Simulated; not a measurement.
```xyz
6
charge 0, multiplicity 1
O     0.5761   -0.6823   -0.7757
Si    1.7106    0.4890   -0.6462
Al   -0.8639   -1.5949   -0.5550
Cl   -1.4690    1.0406    1.5412
H     2.7349   -0.0819   -1.6529
H    -2.6229    0.6475    1.9334
```

Work out the structure from the coordinates.

The species is AlClH₂OSi. Judged by distances it falls into 2 fragments: AlHOSi, HCl. All atoms lie on one plane. Coordination, clear cases only: 1 Si bent.

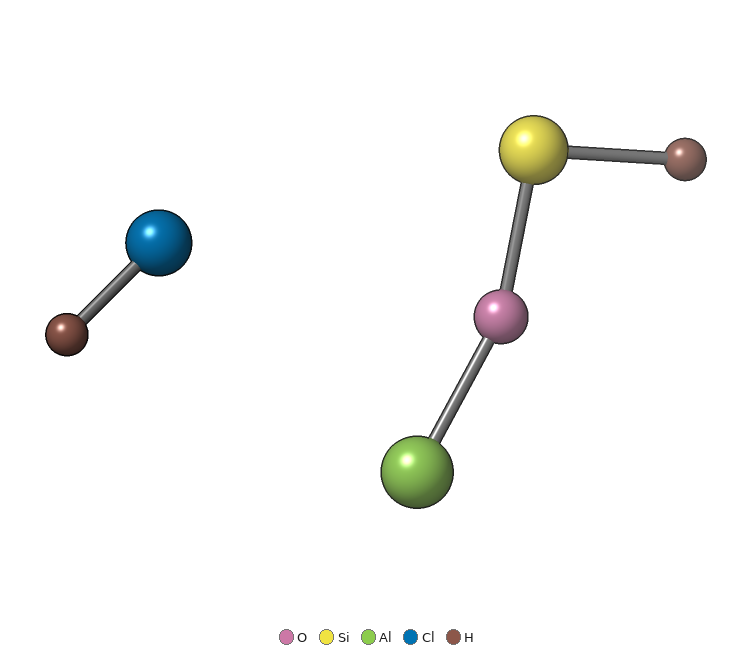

Figure made from data computed with an electronic-structure code.

Timing: the CCSD(T)/def2-TZVPP run behind this (6 atoms in its input) took 63 s of wall time on 2 threads of Arm Neoverse N1. The host was shared, so the time is rough. The program was a development build.
